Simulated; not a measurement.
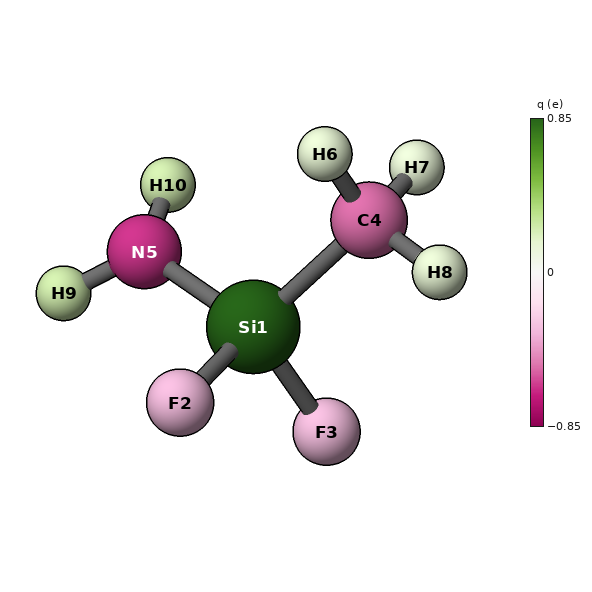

Atoms are coloured by their Mulliken charges. Computed geometry: PBE0-D4/def2-TZVP optimisation. Method: RKS PBE0-D4/def2-TZVP.

Give the Mulliken charges atom by atom.

```csv
atom,value (e)
Si1,0.85
F2,−0.32
F3,−0.31
C4,−0.52
N5,−0.63
H6,0.15
H7,0.14
H8,0.15
H9,0.25
H10,0.24
```

Mulliken values depend strongly on the basis set and can even reverse the polarity of a bond.

Timing: the PBE0-D4/def2-TZVP vibrational analysis behind this took 86 s (wall time) on one NVIDIA H100 GPU, with 5 threads of AMD EPYC 7R13. Shared host and GPU; development build.
